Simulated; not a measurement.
Geometry relaxation of SnH₂F

- system: SnH₂F, multiplicity 2
- method: wB97X-V/def2-SVP, UKS, core potentials def2-SVP

Figures and captions count atoms from 1; the log counts them from 0 in places.

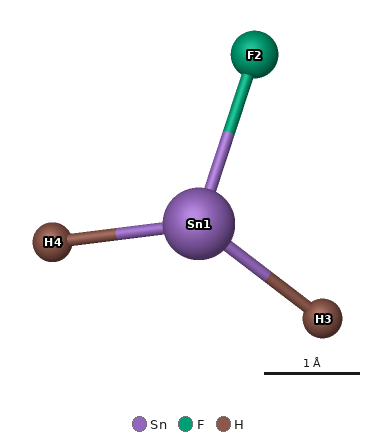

*The starting structure (ball-and-stick view, seen on its broad side; atoms are numbered from 1 in the order of the input). Sticks mark near contacts.*

Bond lengths as drawn: F–Sn 1.92 Å and H–Sn 1.69 to 1.70 Å.

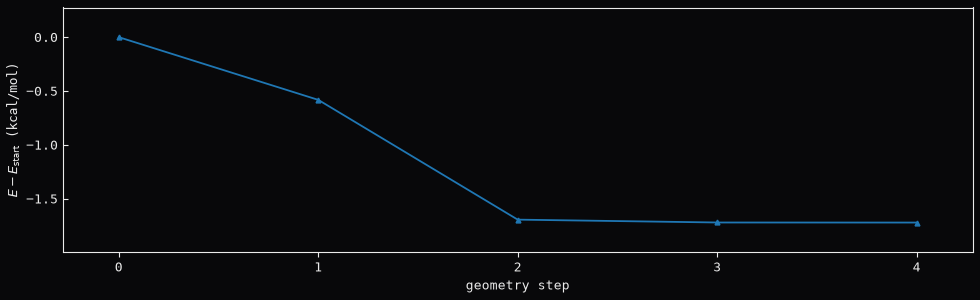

*Progress of the relaxation, step by step (the first geometry is step 0 here and step 1 in the log).*

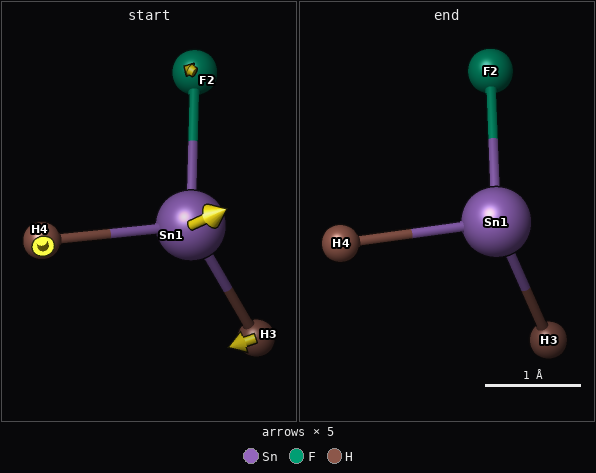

*Before (left) and after (right) the relaxation, at one scale (ball-and-stick view, seen at a tilt). The yellow arrows give the displacements, magnified 5 times.*

After 4 geometry steps the energy has fallen by 1.72 kcal/mol. Largest force component: 0.94 eV/Å at the start, 0.004 eV/Å at the end. The atom that moves furthest after the best rigid fit is Sn1 (0.11 Å). By element the largest moves are Sn 0.11 Å, H 0.07 Å, F 0.03 Å. Distances before and after: Sn1–H4 1.692 → 1.727 Å, Sn1–H3 1.701 → 1.727 Å, Sn1–F2 1.923 → 1.947 Å. Among the angles that change: H3–Sn1–H4 121.6° → 112.5°, F2–Sn1–H4 107.3° → 103.9°. (Atoms are counted from 1 in the order of the input.)

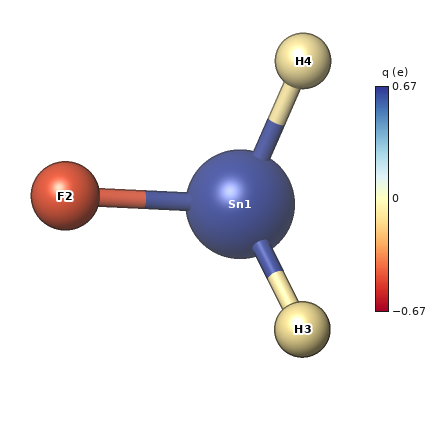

*Mulliken charges, as the colour of each atom (ball-and-stick view, seen at a tilt; atoms are numbered from 1 in the order of the input).*

By element: Sn +0.63, F −0.45 and H −0.09 e.

These pictures come from the run below.

Input:
```yaml
crystal:
  periodic: [false, false, false]
  atoms:
    - {symbol: Sn, position_ang: [-0.399500, -1.388400, -0.243800]}
    - {symbol: F, position_ang: [-0.697400, -1.629400, 1.640500]}
    - {symbol: H, position_ang: [-1.916000, -0.924300, -0.859900]}
    - {symbol: H, position_ang: [0.399900, -2.769100, -0.806400]}
basis:
  gaussian:
    orbitals: def2-SVP
relax: {}
magnetization:
  spin_polarized: true
  initial_magnetization: 1
hamiltonian:
  xc: {name: wB97X-V}
```

Launched with:
```bash
dft run job.yaml --threads 1 --pin off --max-ram 3480MiB --events-out events.jsonl --progress --plain --runs-dir runs
```

Log:
```
The last accepted step is kept in runs//last_step.txt (removed where the run ends without a failure and the disk answers)
Functional definition: wB97X-V
  name "wB97X-V"
  parameter omega = 0.3/bohr
  parameter cx = 0.167
  parameter cx1 = 0.603
  parameter cx2 = 1.194
  parameter css0 = 0.556
  parameter css1 = -0.257
  parameter cos0 = 1.219
  parameter cos1 = -1.850
  parameter b = 6.0
  parameter c = 0.01
  exchange = spin_sum(e_x_unif_sr(omega)*poly(b97_u_x, 1 - cx, cx1, cx2)) + cx*exact_x_sr(omega) + exact_x_lr(omega)
  correlation = spin_sum(e_c_pw_same_spin*poly(b97_u_same, css0, css1))
      + integral(e_c_pw_opposite_spin*poly(b97_u_opposite, cos0, cos1)) + vv10(b, c)
622 factors; integrals over basis functions are off by at most 2.8e-4 eV
172 factors; integrals over basis functions are off by at most 7.6e-7 eV
mean field evaluation 1: about -8573.9079 eV, gradient 2.4e1 eV
mean field evaluation 2: about -8572.6796 eV, gradient 3.4e1 eV
mean field evaluation 4: about -8576.1883 eV, gradient 4.5e-1 eV
mean field evaluation 8: about -8576.2054 eV, gradient 2.8e-2 eV
mean field evaluation 16: about -8576.2054 eV, gradient 2.7e-5 eV
mean field -8576.20544406 eV, -315.1697369083 hartree, gradient 2.7e-5 eV, S^2 0.751976; 0 other end points of the search recorded, 0 dependent functions left out
the calculation of the forces begins
reference -8576.20544342 eV, -315.1697368849 hartree; 17, 16 occupied and 33, 34 virtual orbitals, 622 factors
relax step   1: F+E_penalty+E_count = -8576.20544406 eV  Δ(F+E_penalty+E_count) = +0.000e0 eV  max|allowed force component| = 9.366e-1 eV/Å  Δτ_max = 0.0000 Å  (28 SCF iters, accepted)
these checks for a lower state are left out or cut short: starts, cluster_reference, orbital_swaps, neighbouring_geometries, increment
622 factors; integrals over basis functions are off by at most 3.6e-4 eV
172 factors; integrals over basis functions are off by at most 9.1e-7 eV
mean field -8576.23068405 eV, -315.1706644610 hartree, gradient 1.4e-5 eV, S^2 0.753729; 0 other end points of the search recorded, 0 dependent functions left out
the calculation of the forces begins
reference -8576.23068309 eV, -315.1706644258 hartree; 17, 16 occupied and 33, 34 virtual orbitals, 622 factors
relax step   2: F+E_penalty+E_count = -8576.23068405 eV  Δ(F+E_penalty+E_count) = -2.524e-2 eV  max|allowed force component| = 7.658e-1 eV/Å  Δτ_max = 0.1948 Å  (33 SCF iters, accepted)
these checks for a lower state are left out or cut short: starts, cluster_reference, orbital_swaps, neighbouring_geometries, increment
622 factors; integrals over basis functions are off by at most 3.3e-4 eV
172 factors; integrals over basis functions are off by at most 8.5e-7 eV
mean field -8576.27890556 eV, -315.1724365688 hartree, gradient 1.2e-5 eV, S^2 0.752818; 0 other end points of the search recorded, 0 dependent functions left out
the calculation of the forces begins
reference -8576.27890475 eV, -315.1724365390 hartree; 17, 16 occupied and 33, 34 virtual orbitals, 622 factors
relax step   3: F+E_penalty+E_count = -8576.27890556 eV  Δ(F+E_penalty+E_count) = -4.822e-2 eV  max|allowed force component| = 7.681e-2 eV/Å  Δτ_max = 0.0974 Å  (33 SCF iters, accepted)
these checks for a lower state are left out or cut short: starts, cluster_reference, orbital_swaps, neighbouring_geometries, increment
622 factors; integrals over basis functions are off by at most 3.3e-4 eV
172 factors; integrals over basis functions are off by at most 8.6e-7 eV
mean field evaluation 32: about -8576.2678 eV, gradient 4.1e-1 eV
mean field -8576.28005724 eV, -315.1724788923 hartree, gradient 1.3e-5 eV, S^2 0.752787; 0 other end points of the search recorded, 0 dependent functions left out
the calculation of the forces begins
reference -8576.28005642 eV, -315.1724788621 hartree; 17, 16 occupied and 33, 34 virtual orbitals, 622 factors
relax step   4: F+E_penalty+E_count = -8576.28005724 eV  Δ(F+E_penalty+E_count) = -1.152e-3 eV  max|allowed force component| = 2.707e-2 eV/Å  Δτ_max = 0.0147 Å  (34 SCF iters, accepted)
these checks for a lower state are left out or cut short: starts, cluster_reference, orbital_swaps, neighbouring_geometries, increment
622 factors; integrals over basis functions are off by at most 3.3e-4 eV
172 factors; integrals over basis functions are off by at most 8.6e-7 eV
mean field -8576.28008176 eV, -315.1724797933 hartree, gradient 4.5e-5 eV, S^2 0.752804; 0 other end points of the search recorded, 0 dependent functions left out
the calculation of the forces begins
reference -8576.28008094 eV, -315.1724797630 hartree; 17, 16 occupied and 33, 34 virtual orbitals, 622 factors
relax step   5: F+E_penalty+E_count = -8576.28008176 eV  Δ(F+E_penalty+E_count) = -2.452e-5 eV  max|allowed force component| = 4.034e-3 eV/Å  Δτ_max = 0.0009 Å  (23 SCF iters, accepted)
622 factors; integrals over basis functions are off by at most 3.3e-4 eV
172 factors; integrals over basis functions are off by at most 8.6e-7 eV
mean field -8576.28008176 eV, -315.1724797933 hartree, gradient 4.5e-5 eV, S^2 0.752804; 1 other end points of the search recorded, 0 dependent functions left out
the calculation of the forces begins
reference -8576.28008094 eV, -315.1724797630 hartree; 17, 16 occupied and 33, 34 virtual orbitals, 622 factors
Total energy: -8576.28008094 eV, -315.1724797630 hartree
Atom 0 at    -0.344542    -1.298361    -0.226631 Å, force    -0.000500    -0.001269     0.004034 eV/Å
Atom 1 at    -0.694958    -1.654982     1.654570 Å, force     0.001073     0.001195     0.001129 eV/Å
Atom 2 at    -1.908239    -0.982889    -0.887711 Å, force    -0.000179    -0.000228    -0.002795 eV/Å
Atom 3 at     0.334739    -2.774968    -0.809829 Å, force    -0.000394     0.000301    -0.002369 eV/Å
Dipole moment:     0.139739     0.151923    -0.527500 e Å
```

Trajectory as extended XYZ (Å, eV, eV/Å), 5 frames, from step=1 to step=5:
```
4
Properties=species:S:1:pos:R:3:forces:R:3 step=1 energy=-8576.20544
Sn   -0.3995   -1.3884   -0.2438    0.5167   0.9366  -0.3069
F    -0.6974   -1.6294    1.6405   -0.1467  -0.2357   0.5578
H    -1.9160   -0.9243   -0.8599   -0.2998  -0.2087  -0.1359
H     0.3999   -2.7691   -0.8064   -0.0702  -0.4922  -0.1151
4
Properties=species:S:1:pos:R:3:forces:R:3 step=2 energy=-8576.23068
Sn   -0.2929   -1.2273   -0.2184   -0.5527  -0.7658   0.0771
F    -0.7028   -1.6737    1.6448    0.1431   0.1973  -0.2096
H    -1.9005   -1.0320   -0.8897    0.2786   0.2103   0.0731
H     0.2831   -2.7782   -0.8063    0.1310   0.3582   0.0594
4
Properties=species:S:1:pos:R:3:forces:R:3 step=3 energy=-8576.27891
Sn   -0.3495   -1.3059   -0.2295    0.0029   0.0058   0.0437
F    -0.6955   -1.6527    1.6575    0.0078  -0.0012  -0.0768
H    -1.9158   -0.9722   -0.8867    0.0513  -0.0479   0.0145
H     0.3477   -2.7805   -0.8108   -0.0619   0.0434   0.0187
4
Properties=species:S:1:pos:R:3:forces:R:3 step=4 energy=-8576.28006
Sn   -0.3448   -1.2991   -0.2270    0.0043   0.0108   0.0271
F    -0.6951   -1.6547    1.6550    0.0035   0.0023  -0.0120
H    -1.9074   -0.9832   -0.8875   -0.0133   0.0017  -0.0082
H     0.3344   -2.7742   -0.8101    0.0054  -0.0148  -0.0069
4
Properties=species:S:1:pos:R:3:forces:R:3 step=5 energy=-8576.28008
Sn   -0.3445   -1.2984   -0.2266   -0.0005  -0.0013   0.0040
F    -0.6950   -1.6550    1.6546    0.0011   0.0012   0.0011
H    -1.9082   -0.9829   -0.8877   -0.0002  -0.0002  -0.0028
H     0.3347   -2.7750   -0.8098   -0.0004   0.0003  -0.0024
```

Results in brief:

```json
{"quantity": "outcome", "value": "converged"}
{"quantity": "total energy", "value": "−315.172480 hartree"}
{"quantity": "basis functions", "value": "50"}
{"quantity": "largest force", "value": "0.004 eV/Å"}
{"quantity": "⟨S²⟩", "value": "0.753"}
{"quantity": "SCF solution under orbital rotations", "value": "stable"}
{"quantity": "dipole moment", "value": "2.72 D"}
{"quantity": "hardware", "value": "1 thread of Intel Xeon (Granite Rapids), 32 GiB of memory available, shared host"}
{"quantity": "wall time", "value": "21 s"}
{"quantity": "peak memory", "value": "0.22 GiB"}
```
